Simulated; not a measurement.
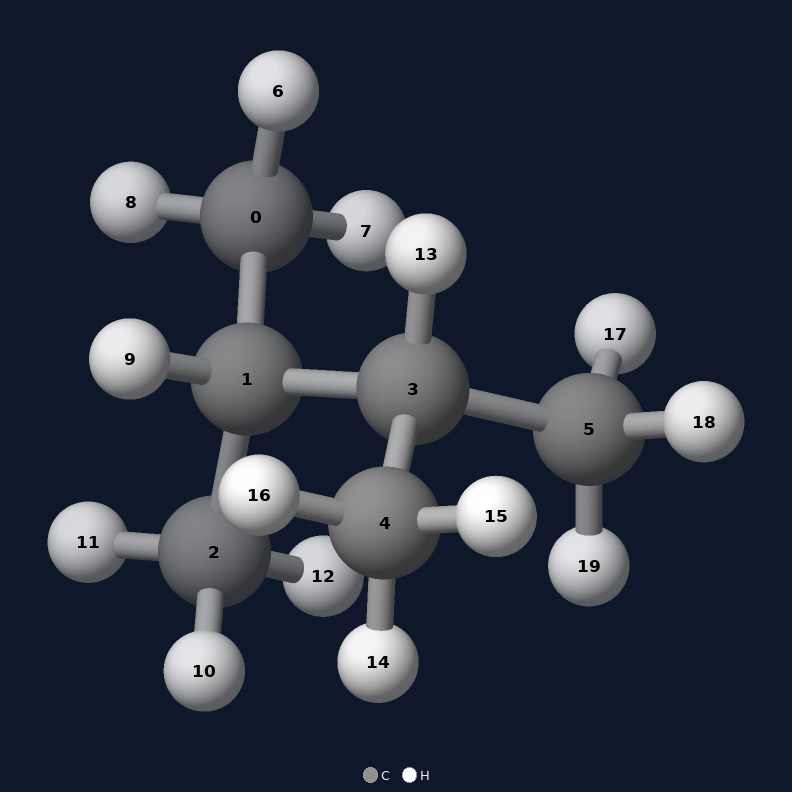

Starting geometry of the run. Atoms are numbered from 0, in the order of the input.

Input file:

```yaml
crystal:
  periodic: [false, false, false]
  atoms:
    - {symbol: C, position_ang: [-0.857181, -1.681511, -0.726950]}
    - {symbol: C, position_ang: [0.238980, -0.836728, -0.092493]}
    - {symbol: C, position_ang: [1.241384, -0.389008, -1.148315]}
    - {symbol: C, position_ang: [-0.339482, 0.321496, 0.739708]}
    - {symbol: C, position_ang: [0.717673, 0.966290, 1.625392]}
    - {symbol: C, position_ang: [-1.048183, 1.379525, -0.095955]}
    - {symbol: H, position_ang: [-1.581312, -2.020792, 0.018843]}
    - {symbol: H, position_ang: [-1.402446, -1.122157, -1.492351]}
    - {symbol: H, position_ang: [-0.436133, -2.566121, -1.211702]}
    - {symbol: H, position_ang: [0.774835, -1.479690, 0.618678]}
    - {symbol: H, position_ang: [2.053897, 0.203446, -0.722230]}
    - {symbol: H, position_ang: [1.690533, -1.255754, -1.639785]}
    - {symbol: H, position_ang: [0.759443, 0.210529, -1.925466]}
    - {symbol: H, position_ang: [-1.088840, -0.130181, 1.403606]}
    - {symbol: H, position_ang: [1.473813, 1.488395, 1.032361]}
    - {symbol: H, position_ang: [0.267745, 1.702877, 2.296069]}
    - {symbol: H, position_ang: [1.230501, 0.221965, 2.240757]}
    - {symbol: H, position_ang: [-1.828571, 0.951998, -0.729154]}
    - {symbol: H, position_ang: [-1.521396, 2.122637, 0.550865]}
    - {symbol: H, position_ang: [-0.345282, 1.912785, -0.741897]}
basis:
  gaussian: {orbitals: def2-SVP}
hamiltonian: {xc: {name: r2SCAN}}
md: {timestep: 0.5 fs, n_steps: 50, ensemble: nvt_nose_hoover, temperature: 700, initial_velocities: maxwell_boltzmann, seed: 928}
```

Command:

```sh
dft run in.yaml --threads 2 --pin off --events-out ev --progress --plain --max-ram 32768MiB --backend cpu
```

Result (its end):

```
mean field -6441.35947581 eV, -236.7155946257 hartree, gradient 3.3e-5 eV, S^2 0.000000; 1 other end points of the search recorded, 0 dependent functions left out
the calculation of the forces begins
reference -6441.35948769 eV, -236.7155950622 hartree; 25, 25 occupied and 129, 129 virtual orbitals, 1760 factors
md step    50: t =    25.00 fs  T =   355.2 K  F+E_penalty+E_count = -6441.35947581 eV  E_kin = 0.826374 eV  conserved = -6440.55534795 eV  (29 SCF iters)
Total energy: -6441.35948769 eV, -236.7155950622 hartree
Atom 0 at    -0.772458    -1.770209    -0.746185 Å, force    -1.840175     0.075572     0.346317 eV/Å
Atom 1 at     0.214413    -0.797334    -0.086317 Å, force     1.044453    -0.770621     0.502132 eV/Å
Atom 2 at     1.190241    -0.417122    -1.196563 Å, force     1.698418     0.733945    -0.105151 eV/Å
Atom 3 at    -0.343383     0.383566     0.747872 Å, force    -0.307737    -0.306179    -0.193459 eV/Å
Atom 4 at     0.743376     0.937160     1.750530 Å, force     0.171362    -1.352394    -1.635936 eV/Å
Atom 5 at    -1.090020     1.455456    -0.135295 Å, force    -0.880981    -1.280689    -0.797112 eV/Å
Atom 6 at    -1.629274    -2.163852    -0.075605 Å, force     1.376335     0.352300    -0.644597 eV/Å
Atom 7 at    -1.314225    -1.254275    -1.574912 Å, force     0.177818    -0.007945     0.222105 eV/Å
Atom 8 at    -0.241905    -2.603096    -1.259617 Å, force    -0.200768     0.124951     0.553359 eV/Å
Atom 9 at     0.823627    -1.359862     0.705511 Å, force    -0.625441     0.176605    -0.982684 eV/Å
Atom 10 at     2.196146    -0.049652    -0.781696 Å, force    -1.133850    -0.338201    -0.477910 eV/Å
Atom 11 at     1.408110    -1.326851    -1.802474 Å, force     0.081944     0.466886     0.147442 eV/Å
Atom 12 at     0.835404     0.383916    -1.909435 Å, force     0.069485    -0.685953     0.557111 eV/Å
Atom 13 at    -1.098698    -0.103773     1.351944 Å, force    -0.567613    -0.197030     0.663378 eV/Å
Atom 14 at     1.390812     1.599568     1.179104 Å, force     0.356696     0.559686     0.051792 eV/Å
Atom 15 at     0.224843     1.459354     2.517894 Å, force    -0.357314     0.890900     1.029797 eV/Å
Atom 16 at     1.437604     0.162753     2.225835 Å, force    -1.098318     0.536249    -0.625037 eV/Å
Atom 17 at    -2.222499     1.236637    -0.426135 Å, force     2.102137     0.109288     1.041274 eV/Å
Atom 18 at    -1.042208     2.460402     0.285445 Å, force     0.024534     0.313282     0.075678 eV/Å
Atom 19 at    -0.589615     1.423889    -1.126368 Å, force    -0.090987     0.599348     0.271501 eV/Å
Dipole moment:     0.006665     0.006079     0.010120 e Å
```

Self-consistency was reached.

Time and hardware: the calculation behind this (20 atoms in its input) took 3.8 min (wall time) on 2 threads of AMD EPYC 7R13. The host was shared, so the time is rough. The program was a development build.
